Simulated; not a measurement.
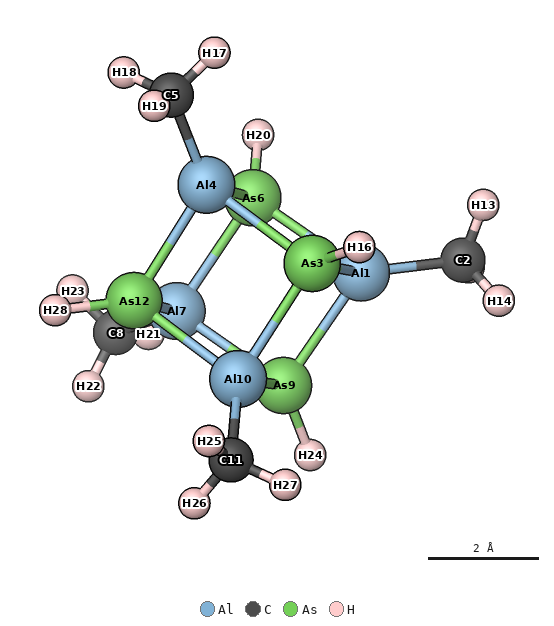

The structure (ball-and-stick view, seen at a tilt; atoms are numbered from 1 in the order of the input). Sticks mark near contacts. Bond lengths as drawn: Al–As 2.53 Å, Al–C 1.96 Å, As–H 1.52 Å and C–H 1.11 Å.

**Run report: C₄H₁₆Al₄As₄, single-point calculation**

- system: C₄H₁₆Al₄As₄ ((MeAlAsH)4 cubane), multiplicity 3
- method: UKS SPW92/aug-cc-pVDZ

The geometry comes from this level: PBE-D4/def2-SVP.

## Input
```yaml
crystal:
  periodic: [true, true, true]
  atoms:
    - {symbol: Al, position_ang: [-0.050889, -1.928410, 1.123440]}
    - {symbol: C, position_ang: [-0.094139, -3.624636, 2.113088]}
    - {symbol: As, position_ang: [1.922880, -0.965187, -0.132865]}
    - {symbol: Al, position_ang: [0.481528, -0.403712, -2.135736]}
    - {symbol: C, position_ang: [0.905083, -0.744593, -4.023154]}
    - {symbol: As, position_ang: [-1.506448, -1.291310, -0.845652]}
    - {symbol: Al, position_ang: [-1.988545, 0.988287, 0.141963]}
    - {symbol: C, position_ang: [-3.737891, 1.873531, 0.260730]}
    - {symbol: As, position_ang: [-0.466328, 0.380901, 2.069895]}
    - {symbol: Al, position_ang: [1.557056, 1.325304, 0.879040]}
    - {symbol: C, position_ang: [2.928061, 2.504967, 1.644920]}
    - {symbol: As, position_ang: [0.048801, 1.854087, -1.081271]}
    - {symbol: H, position_ang: [0.125635, -4.481918, 1.443243]}
    - {symbol: H, position_ang: [0.658160, -3.627661, 2.929180]}
    - {symbol: H, position_ang: [-1.092079, -3.794303, 2.568335]}
    - {symbol: H, position_ang: [3.281058, -1.643456, -0.223819]}
    - {symbol: H, position_ang: [1.043780, -1.829074, -4.213880]}
    - {symbol: H, position_ang: [0.088958, -0.383324, -4.683039]}
    - {symbol: H, position_ang: [1.839140, -0.223368, -4.319583]}
    - {symbol: H, position_ang: [-2.567118, -2.202275, -1.444043]}
    - {symbol: H, position_ang: [-4.452205, 1.271939, 0.860367]}
    - {symbol: H, position_ang: [-3.644619, 2.870432, 0.739826]}
    - {symbol: H, position_ang: [-4.177131, 2.019873, -0.748054]}
    - {symbol: H, position_ang: [-0.800035, 0.652493, 3.528585]}
    - {symbol: H, position_ang: [3.695104, 2.765192, 0.886016]}
    - {symbol: H, position_ang: [2.476668, 3.450407, 2.011513]}
    - {symbol: H, position_ang: [3.443746, 2.018972, 2.499085]}
    - {symbol: H, position_ang: [0.081779, 3.166830, -1.848119]}
basis:
  gaussian: {orbitals: aug-cc-pVDZ}
magnetization: {spin_polarized: true, initial_magnetization: 2}
hamiltonian: {xc: {name: SPW92}}
scf: {omitted_lower_state_checks: [starts]}
output: {forces: true}
```

Machine: 4 threads of AMD EPYC, 23 GiB of memory available, shared host.

Launch command:
```bash
dft run in.yaml --threads 4 --pin off --events-out ev --progress --plain --max-ram 6963MiB
```

## Output
```
Error: YAML parse error: error: line 2 column 3: crystal: missing field `lattice` (a structure is typed as `lattice` and `atoms`, a molecule's as `atoms` in Å alone, or read from a run's directory, `checkpoint`)
 --> <input>:2:3
  |
1 | crystal:
2 |   periodic: [true, true, true]
  |   ^ crystal: missing field `lattice` (a structure is typed as `lattice` and `atoms`, a molecule's as `atoms` in Å alone, or read from a run's directory, `checkpoint`)
3 |   atoms:
4 |     - {symbol: Al, position_ang: [-0.050889, -1.928410, 1.123440]}
  |
```

## Outcome

```tsv
quantity	value
outcome	refused by the program
```

## What went wrong

A setting was made wrong on purpose: periodic. The program refused the input: “YAML parse error: error: line 2 column 3: crystal: missing field `lattice` (a structure is typed as `lattice` and `atoms`, a molecule's as `atoms` in Å alone, or read from a run's directory, `checkpoint`) --> <input>:2:3 | 1 | crystal: 2 | periodic: [true, true, true] | ^ crystal: missing field `lattice` (a structure …”

Run time: the run behind this (28 atoms in its input) lasted 0.05 s of wall time on 4 threads of AMD EPYC 9B45. The machine was shared, so the time is rough. The program was a development build.
